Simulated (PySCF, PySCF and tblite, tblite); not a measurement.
# C₇H₁₂F₂: a path driven as ring inversion, and NMR exchange

How fast is ring inversion in C₇H₁₂F₂ (`FC1(F)CCCCCC1`), and when do the exchanging lines merge?

Computed with tblite 0.8.0 (tight binding) and PySCF 2.14.0 (DFT, with response routines of our own); each step states its level. Atoms count from 0 throughout.

## (1) The molecule as given

21 atoms, charge 0, multiplicity 1; geometry from: force field or distance geometry start.

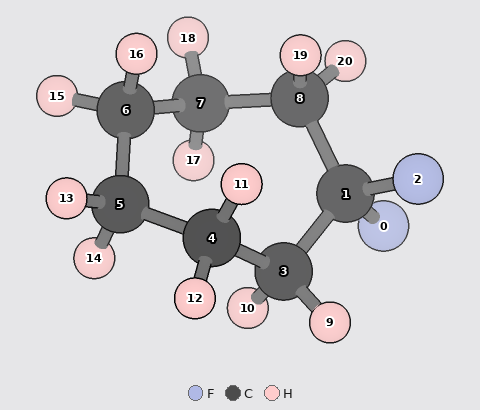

The starting geometry (fluorine light blue, carbon dark grey, hydrogen pink), atoms numbered.

## (2) GFN2-xTB relaxation, start minimum

Job settings and geometry (Å):

```
{"job": {"xc": "GFN2-xTB", "basis": "xTB", "kind": "relax"}, "charge": 0, "multiplicity": 1}
F     -1.803000     1.616200    -1.325700
C     -1.193200     1.236000    -0.185800
F     -1.694600     2.021000     0.809000
C      0.291200     1.550200    -0.334400
C      1.199900     0.808400     0.662900
C      1.606600    -0.573100     0.145200
C      0.512900    -1.627900     0.156600
C     -0.759100    -1.258600    -0.590700
C     -1.580400    -0.206200     0.133900
H      0.414800     2.620800    -0.168000
H      0.609000     1.347800    -1.358700
H      0.742100     0.742400     1.652000
H      2.113400     1.402800     0.779400
H      2.440900    -0.938000     0.769800
H      2.013800    -0.476200    -0.865900
H      0.919700    -2.546000    -0.270700
H      0.265700    -1.879100     1.202600
H     -0.542500    -0.964600    -1.623600
H     -1.377100    -2.169000    -0.657900
H     -1.548300    -0.373200     1.221700
H     -2.640500    -0.316900    -0.152100
```

Started as:

```console
OMP_NUM_THREADS=1 python ens_run.py task.json out
```

One launch serves the whole session.

The program printed:

```text
step      E/eV     max force
  0    -832.72909    1.018
  1    -832.76692    0.241
  2    -832.77509    0.177
  3    -832.78215    0.188
  4    -832.78548    0.143
  5    -832.78714    0.074
  6    -832.78790    0.077
  7    -832.78858    0.080
  8    -832.78919    0.063
  9    -832.78970    0.055
 10    -832.79010    0.044
 11    -832.79045    0.053
 12    -832.79077    0.037
 13    -832.79107    0.035
 14    -832.79135    0.036
 15    -832.79161    0.051
 16    -832.79187    0.042
 17    -832.79207    0.031
 18    -832.79220    0.025
 19    -832.79229    0.028
 20    -832.79238    0.027
 21    -832.79247    0.020
 22    -832.79255    0.020
 23    -832.79261    0.017
 24    -832.79266    0.017
 25    -832.79271    0.014
 26    -832.79275    0.015
 27    -832.79277    0.012
 28    -832.79278    0.007
 29    -832.79279    0.006
 30    -832.79280    0.006
 31    -832.79281    0.008
 32    -832.79281    0.007
 33    -832.79282    0.007
 34    -832.79283    0.008
 35    -832.79284    0.006
 36    -832.79285    0.006
 37    -832.79286    0.007
 38    -832.79287    0.009
 39    -832.79289    0.010
 40    -832.79290    0.007
 41    -832.79291    0.008
 42    -832.79292    0.007
 43    -832.79293    0.006
 44    -832.79293    0.005
 45    -832.79293    0.005
 46    -832.79294    0.005
 47    -832.79294    0.006
 48    -832.79295    0.005
 49    -832.79295    0.005
 50    -832.79295    0.005
 51    -832.79296    0.005
 52    -832.79296    0.004
 53    -832.79296    0.002
```

Wall time 0.26 s (1 thread of Arm Neoverse V2, shared host).

The energy fell by 0.064 eV, and the atoms moved 0.03 Å (root mean square).

## (3) Relaxed scan, ring torsion 1 driven

Job settings and geometry (Å):

```
{"job": {"xc": "GFN2-xTB", "basis": "xTB", "coordinate": [["t", [1, 3, 4, 5], 1.0]], "kind": "drive"}, "charge": 0, "multiplicity": 1}
F     -1.817620     1.642204    -1.324498
C     -1.187085     1.230853    -0.175324
F     -1.728168     2.033332     0.799677
C      0.297350     1.548180    -0.315147
C      1.208002     0.792770     0.651609
C      1.622400    -0.583246     0.131881
C      0.520920    -1.638539     0.183839
C     -0.747911    -1.269330    -0.583613
C     -1.588319    -0.208591     0.125654
H      0.396427     2.625286    -0.160870
H      0.586758     1.335573    -1.345702
H      0.725135     0.701199     1.625620
H      2.113018     1.387197     0.791980
H      2.463487    -0.942388     0.729456
H      1.975206    -0.479580    -0.897001
H      0.921278    -2.566478    -0.231095
H      0.257737    -1.835204     1.225905
H     -0.498311    -0.935526    -1.591845
H     -1.358018    -2.169564    -0.680831
H     -1.534304    -0.349090     1.206524
H     -2.636902    -0.302115    -0.166688
```

The program printed:

```text
point  coordinate     E/eV
  0     73.100     -832.77180
  1     59.600     -832.76045
  2     46.500     -832.75830
  3     33.500     -832.73797
  4     20.300     -832.70272
  5      6.900     -832.67267
  6     -6.600     -832.66037
  7    -20.000     -832.66857
  8    -33.200     -832.68249
  9    -46.200     -832.68375
 10    -59.300     -832.66148
 11    -73.500     -832.68599
 12    -86.300     -832.73585
```

It took 3 s on 1 thread of Arm Neoverse V2, shared host.

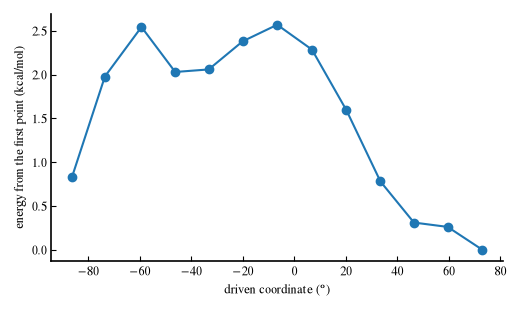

Energy along the scan.

## (4) Relaxed scan, ring torsion 4 driven

Job settings and geometry (Å):

```
{"job": {"xc": "GFN2-xTB", "basis": "xTB", "coordinate": [["t", [5, 6, 7, 8], 1.0]], "kind": "drive"}, "charge": 0, "multiplicity": 1}
F     -0.922388     1.707236    -1.505391
C     -1.057980     1.286387    -0.208098
F     -1.958088     2.174347     0.333299
C      0.273914     1.457731     0.514392
C      1.416078     0.720677    -0.185262
C      1.602535    -0.728772     0.268571
C      0.306348    -1.522593     0.459564
C     -0.771445    -1.239818    -0.589169
C     -1.699608    -0.094680    -0.189986
H      0.159030     1.127877     1.546583
H      0.480339     2.530677     0.522791
H      2.348120     1.255885     0.004210
H      1.243678     0.757761    -1.261809
H      2.150056    -0.742073     1.213617
H      2.226373    -1.231836    -0.473203
H      0.560090    -2.584165     0.435718
H     -0.108919    -1.320046     1.448909
H     -0.315766    -1.030899    -1.557427
H     -1.392913    -2.129840    -0.705945
H     -2.085606    -0.260548     0.818146
H     -2.551838    -0.053678    -0.872973
```

The program printed:

```text
point  coordinate     E/eV
  0    -76.700     -832.70370
  1    -62.200     -832.70004
  2    -48.700     -832.73056
  3    -35.400     -832.73100
  4    -21.900     -832.70292
  5     -8.100     -832.67245
  6      5.800     -832.66069
  7     19.600     -832.67157
  8     33.200     -832.68535
  9     46.500     -832.67880
 10     60.300     -832.66025
 11     74.800     -832.69904
```

It took 2.8 s on 1 thread of Arm Neoverse V2, shared host.

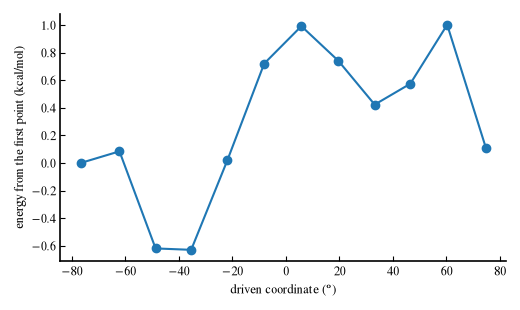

Energy along the scan.

## (5) Relaxed scan, ring torsion 6 driven

Job settings and geometry (Å):

```
{"job": {"xc": "GFN2-xTB", "basis": "xTB", "coordinate": [["t", [7, 8, 1, 3], 1.0]], "kind": "drive"}, "charge": 0, "multiplicity": 1}
F     -0.413393     1.493335    -1.703548
C     -0.865498     1.309288    -0.422837
F     -1.699924     2.386334    -0.223829
C      0.304787     1.439157     0.548412
C      1.548924     0.665022     0.113278
C      1.472276    -0.838199     0.360558
C      0.315758    -1.525807    -0.362066
C     -1.048640    -1.191908     0.244714
C     -1.716936     0.040009    -0.360753
H     -0.025804     1.130061     1.540092
H      0.549442     2.503723     0.589281
H      2.403325     1.062193     0.665251
H      1.727958     0.850843    -0.947139
H      1.385527    -1.026692     1.433765
H      2.411630    -1.283559     0.025260
H      0.327141    -1.251905    -1.418315
H      0.471540    -2.604883    -0.299574
H     -1.730297    -2.029759     0.084897
H     -0.942884    -1.067706     1.324090
H     -2.611308     0.282991     0.217179
H     -2.034288    -0.179973    -1.382783
```

The program printed:

```text
point  coordinate     E/eV
  0     -7.800     -832.76080
  1      7.600     -832.76827
  2     22.800     -832.78344
  3     37.900     -832.79129
```

Run time: 0.84 s. Hardware: 1 thread of Arm Neoverse V2, shared host.

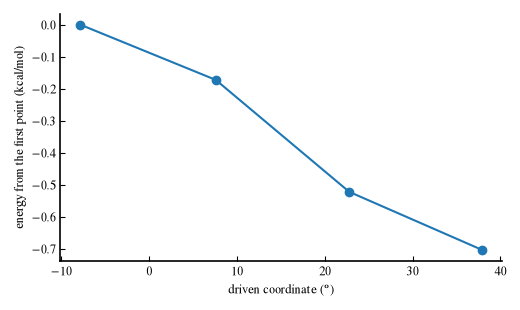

Energy along the scan.

## (6) Nudged elastic band, leg 1

Job settings and geometry (Å):

```
{"job": {"xc": "GFN2-xTB", "basis": "xTB", "kind": "neb"}, "charge": 0, "multiplicity": 1}
F     -1.817620     1.642204    -1.324498
C     -1.187085     1.230853    -0.175324
F     -1.728168     2.033332     0.799677
C      0.297350     1.548180    -0.315147
C      1.208002     0.792770     0.651609
C      1.622400    -0.583246     0.131881
C      0.520920    -1.638539     0.183839
C     -0.747911    -1.269330    -0.583613
C     -1.588319    -0.208591     0.125654
H      0.396427     2.625286    -0.160870
H      0.586758     1.335573    -1.345702
H      0.725135     0.701199     1.625620
H      2.113018     1.387197     0.791980
H      2.463487    -0.942388     0.729456
H      1.975206    -0.479580    -0.897001
H      0.921278    -2.566478    -0.231095
H      0.257737    -1.835204     1.225905
H     -0.498311    -0.935526    -1.591845
H     -1.358018    -2.169564    -0.680831
H     -1.534304    -0.349090     1.206524
H     -2.636902    -0.302115    -0.166688
```

The program printed:

```text
image   E - E0 / eV
  0       0.0000
  1       0.0259
  2       0.0349
  3       0.0547
  4       0.1216
  5       0.1242
  6       0.1047
```

Run time: 1.2 s. Hardware: 1 thread of Arm Neoverse V2, shared host; peak memory 0.19 GiB.

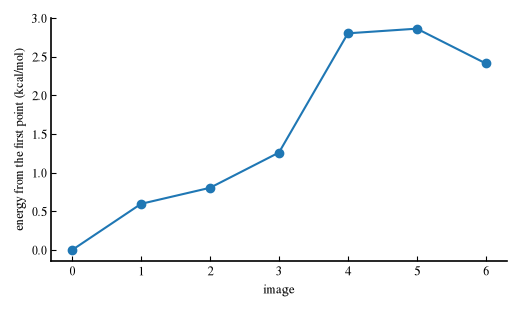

Energy along the band.

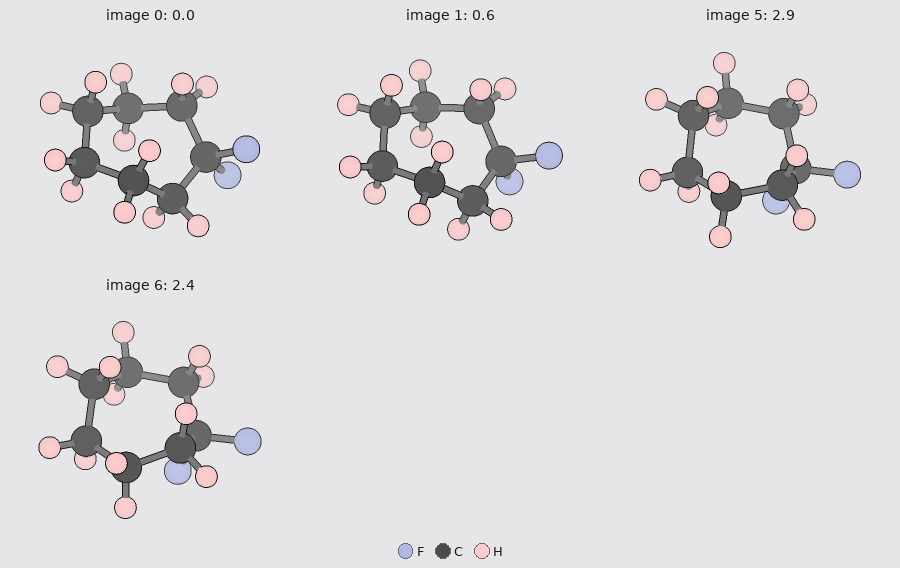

Images along the band, with energies in kcal/mol.

## (7) Saddle search, leg 1

Job settings and geometry (Å):

```
{"job": {"xc": "GFN2-xTB", "basis": "xTB", "kind": "saddle"}, "charge": 0, "multiplicity": 1}
F     -0.495212     1.054213    -1.767570
C     -0.930820     1.132998    -0.477312
F     -1.854376     2.156950    -0.508138
C      0.185782     1.578113     0.462856
C      1.517305     0.812118     0.393045
C      1.477629    -0.587046    -0.220647
C      0.422581    -1.518480     0.379121
C     -0.917578    -1.426222    -0.346015
C     -1.682419    -0.134431    -0.080178
H     -0.231934     1.528137     1.469520
H      0.372644     2.631047     0.239644
H      1.909320     0.738210     1.409395
H      2.231286     1.400372    -0.185771
H      2.469339    -1.024009    -0.081056
H      1.311945    -0.509258    -1.295902
H      0.774903    -2.548313     0.290714
H      0.288253    -1.309225     1.442299
H     -0.745677    -1.523102    -1.419738
H     -1.551886    -2.257932    -0.033185
H     -1.935740    -0.049491     0.978110
H     -2.615344    -0.144652    -0.649191
```

The program printed:

```text
step      E/eV     max force
  0    -832.66874   0.0277
  1    -832.66400   0.0589
  2    -832.66702   0.0213
  3    -832.66434   0.0335
  4    -832.66231   0.0381
  5    -832.66101   0.0410
  6    -832.66064   0.0195
  7    -832.66067   0.0032
lowest wavenumbers (cm-1): -98.4 133.5 205.2 241.4 270.5 352.6
```

It took 2.7 s on 1 thread of Arm Neoverse V2, shared host; peak memory 0.19 GiB.

Point group C1; 1 imaginary mode, 98i cm⁻¹, carried by C4, C3, H12, H11. It was not shown to link both ends.

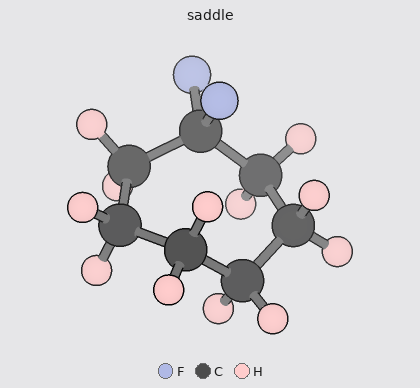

The saddle point.

## (8) Saddle search, leg 1

Job settings and geometry (Å):

```
{"job": {"xc": "GFN2-xTB", "basis": "xTB", "kind": "saddle"}, "charge": 0, "multiplicity": 1}
F     -0.543177     1.000172    -1.787678
C     -0.942961     1.123012    -0.488872
F     -1.883420     2.131974    -0.533392
C      0.192106     1.634382     0.392548
C      1.481232     0.794665     0.468684
C      1.474038    -0.568591    -0.220888
C      0.440533    -1.551601     0.331413
C     -0.918123    -1.433445    -0.352451
C     -1.658783    -0.141684    -0.025146
H     -0.239959     1.758192     1.386969
H      0.431044     2.632053     0.017423
H      1.728363     0.640609     1.520917
H      2.295269     1.373973     0.030181
H      2.472056    -0.991724    -0.083429
H      1.325373    -0.443296    -1.293732
H      0.805201    -2.568542     0.171258
H      0.329074    -1.407415     1.409126
H     -0.782851    -1.504549    -1.433847
H     -1.549015    -2.268728    -0.041254
H     -1.821627    -0.054193     1.050036
H     -2.634372    -0.155264    -0.517865
```

The program printed:

```text
step      E/eV     max force
  0    -832.66037   0.0275
  1    -832.66066   0.0022
lowest wavenumbers (cm-1): -98.7 133.5 205.0 241.3 270.4 352.6
```

Run time: 2 s. Hardware: 1 thread of Arm Neoverse V2, shared host; peak memory 0.19 GiB.

Point group C1; 1 imaginary mode, 99i cm⁻¹, carried by C4, C3, H12, H11. It was not shown to link both ends.

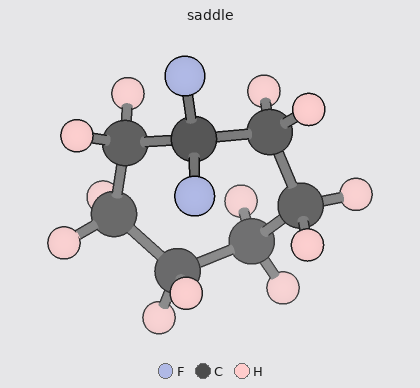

The saddle point.

## (9) Nudged elastic band, leg 3

Job settings and geometry (Å):

```
{"job": {"xc": "GFN2-xTB", "basis": "xTB", "kind": "neb"}, "charge": 0, "multiplicity": 1}
F     -0.922388     1.707236    -1.505391
C     -1.057980     1.286387    -0.208098
F     -1.958088     2.174347     0.333299
C      0.273914     1.457731     0.514392
C      1.416078     0.720677    -0.185262
C      1.602535    -0.728772     0.268571
C      0.306348    -1.522593     0.459564
C     -0.771445    -1.239818    -0.589169
C     -1.699608    -0.094680    -0.189986
H      0.159030     1.127877     1.546583
H      0.480339     2.530677     0.522791
H      2.348120     1.255885     0.004210
H      1.243678     0.757761    -1.261809
H      2.150056    -0.742073     1.213617
H      2.226373    -1.231836    -0.473203
H      0.560090    -2.584165     0.435718
H     -0.108919    -1.320046     1.448909
H     -0.315766    -1.030899    -1.557427
H     -1.392913    -2.129840    -0.705945
H     -2.085606    -0.260548     0.818146
H     -2.551838    -0.053678    -0.872973
```

The program printed:

```text
image   E - E0 / eV
  0       0.0000
  1       0.0392
  2       0.0408
  3       0.0028
  4       0.0532
  5       0.0778
  6       0.0506
```

Run time: 1.2 s. Hardware: 1 thread of Arm Neoverse V2, shared host; peak memory 0.19 GiB.

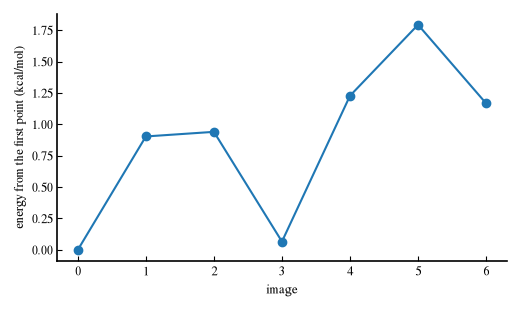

Energy along the band.

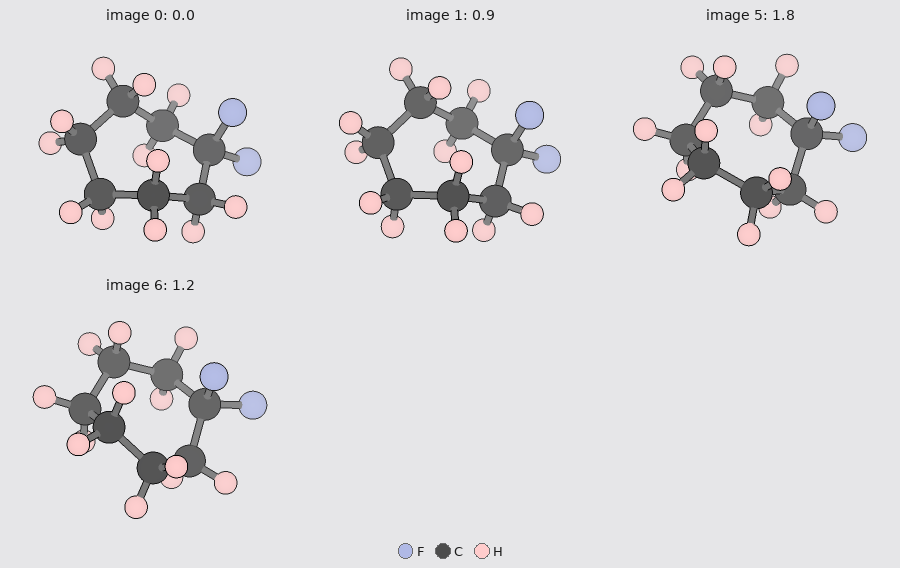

Images along the band, with energies in kcal/mol.

## (10) Saddle search, leg 3

Job settings and geometry (Å):

```
{"job": {"xc": "GFN2-xTB", "basis": "xTB", "kind": "saddle"}, "charge": 0, "multiplicity": 1}
F     -0.789331     1.141473    -1.721306
C     -0.927142     1.240238    -0.366003
F     -1.826345     2.270480    -0.199942
C      0.388848     1.674007     0.264443
C      1.524976     0.678754     0.054761
C      1.261596    -0.704959     0.651646
C      0.458635    -1.621378    -0.272253
C     -1.048069    -1.329394    -0.413259
C     -1.560789    -0.027686     0.202066
H      0.206682     1.830098     1.329249
H      0.659225     2.636151    -0.178523
H      2.419622     1.104105     0.516005
H      1.719295     0.580605    -1.015125
H      0.770814    -0.611195     1.621956
H      2.226417    -1.187158     0.825820
H      0.919517    -1.574610    -1.259449
H      0.574097    -2.647069     0.085140
H     -1.310588    -1.331020    -1.472292
H     -1.609964    -2.136006     0.060742
H     -1.424845    -0.024181     1.284027
H     -2.632652     0.038748     0.002295
```

The program printed:

```text
step      E/eV     max force
  0    -832.66109   0.0528
  1    -832.66077   0.0530
  2    -832.66094   0.0090
  3    -832.66093   0.0017
lowest wavenumbers (cm-1): -87.0 138.6 193.7 255.7 264.2 322.3
```

It took 2.1 s on 1 thread of Arm Neoverse V2, shared host; peak memory 0.19 GiB.

Point group C1; 1 imaginary mode, 87i cm⁻¹, carried by C6, H15, C7, H16. It was not shown to link both ends.

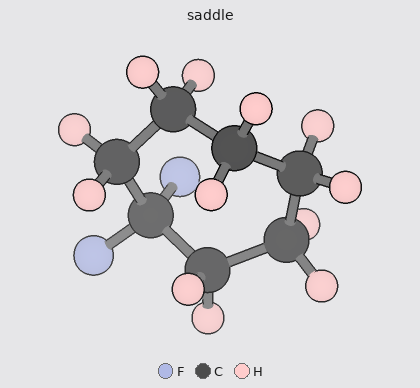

The saddle point.

## (11) Saddle search, leg 3

Job settings and geometry (Å):

```
{"job": {"xc": "GFN2-xTB", "basis": "xTB", "kind": "saddle"}, "charge": 0, "multiplicity": 1}
F     -0.810126     1.150484    -1.721429
C     -0.937957     1.242071    -0.364141
F     -1.838249     2.268733    -0.183783
C      0.381854     1.675042     0.258745
C      1.517233     0.679373     0.047273
C      1.264771    -0.699605     0.658918
C      0.463576    -1.633555    -0.248118
C     -1.035532    -1.321480    -0.429406
C     -1.558531    -0.032384     0.201669
H      0.203911     1.832601     1.324543
H      0.649960     2.636482    -0.186369
H      2.415086     1.109263     0.496223
H      1.703474     0.568593    -1.022439
H      0.779392    -0.594856     1.629832
H      2.234207    -1.174237     0.830948
H      0.945318    -1.629888    -1.227367
H      0.558736    -2.646716     0.147866
H     -1.262250    -1.283931    -1.495568
H     -1.623835    -2.136671    -0.004308
H     -1.418426    -0.032575     1.282373
H     -2.632612     0.023255     0.004536
```

The program printed:

```text
step      E/eV     max force
  0    -832.66069   0.0266
  1    -832.66093   0.0014
lowest wavenumbers (cm-1): -86.2 138.7 194.1 255.8 264.2 322.5
```

It took 2 s on 1 thread of Arm Neoverse V2, shared host; peak memory 0.19 GiB.

Point group C1; 1 imaginary mode, 86i cm⁻¹, carried by C6, H15, C7, H16. It was not shown to link both ends.

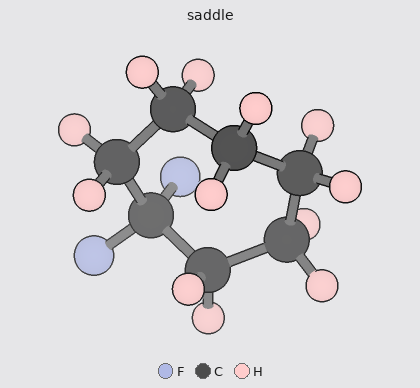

The saddle point.

## (12) Nudged elastic band, leg 4

Job settings and geometry (Å):

```
{"job": {"xc": "GFN2-xTB", "basis": "xTB", "kind": "neb"}, "charge": 0, "multiplicity": 1}
F     -0.635381     0.959399    -1.773831
C     -0.885541     1.190862    -0.452849
F     -1.764622     2.251813    -0.466008
C      0.377697     1.659412     0.262877
C      1.556002     0.693568     0.172084
C      1.251472    -0.735546     0.622491
C      0.423169    -1.507936    -0.407019
C     -1.095403    -1.373151    -0.255190
C     -1.595857     0.002878     0.192134
H      0.107301     1.837691     1.305477
H      0.665320     2.617074    -0.178024
H      2.359713     1.101407     0.788839
H      1.914340     0.665545    -0.859085
H      0.751833    -0.730893     1.592460
H      2.206369    -1.249502     0.751929
H      0.715080    -1.171839    -1.403202
H      0.667158    -2.570393    -0.344128
H     -1.552223    -1.622726    -1.214193
H     -1.455272    -2.098485     0.477535
H     -1.497738     0.114151     1.272459
H     -2.657708     0.083839    -0.051720
```

The program printed:

```text
image   E - E0 / eV
  0       0.0000
  1       0.0111
  2       0.0272
  3       0.0264
  4      -0.0107
  5      -0.0571
  6      -0.0735
```

Wall time 1.1 s (1 thread of Arm Neoverse V2, shared host); peak memory 0.19 GiB.

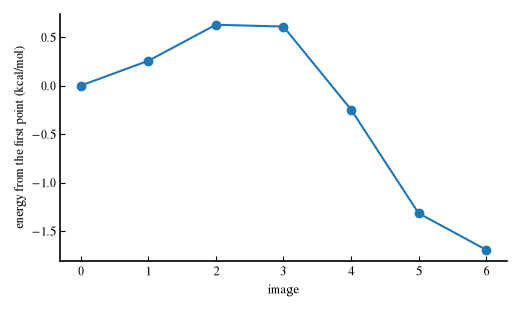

Energy along the band.

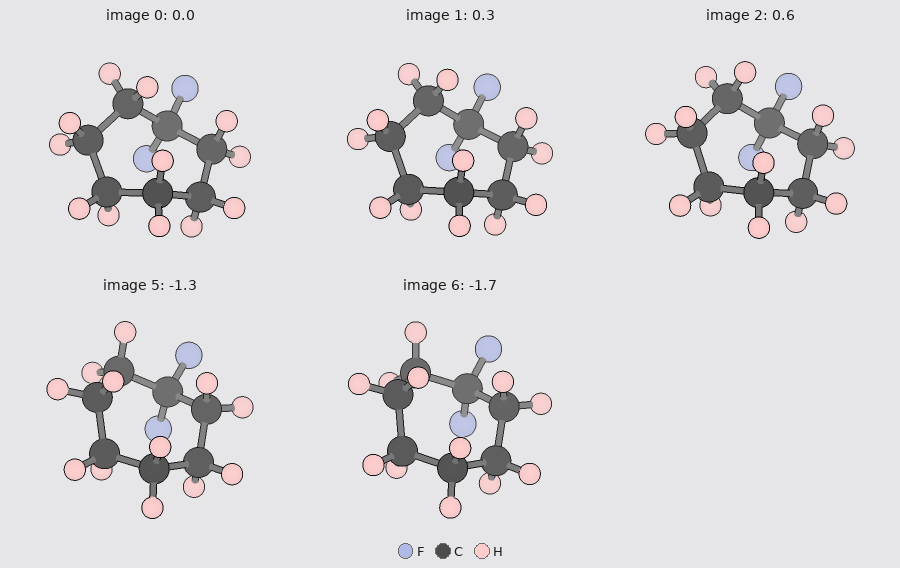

Images along the band, with energies in kcal/mol.

(Part 1 of 3 ends here.)
